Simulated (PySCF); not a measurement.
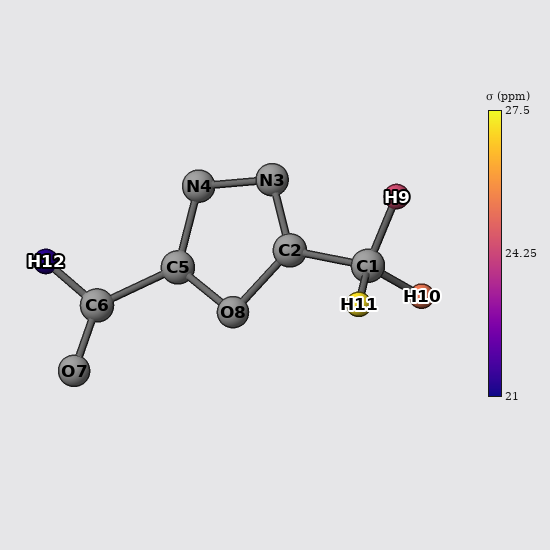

Atoms are coloured by their isotropic NMR shieldings (H only, the others grey). Geometry: a distorted geometry made from a computed GFN2-xTB structure, not a minimum. Properties computed with GIAO PBE0/pcSseg-1 NMR shielding, non-relativistic, gas phase (PySCF 2.14.0).

Give the isotropic NMR shieldings of the H atoms atom by atom.

```
atom  σ (ppm)
  H9    24.41
 H10    25.32
 H11    27.10
 H12    21.36
```

The PBE0/pcSseg-1 NMR shielding run behind this (12 atoms in its input) took 16 s (wall time) on one thread of Arm Neoverse V1, with a peak memory of 0.7 GiB. The host was shared with other jobs, which can slow a run.
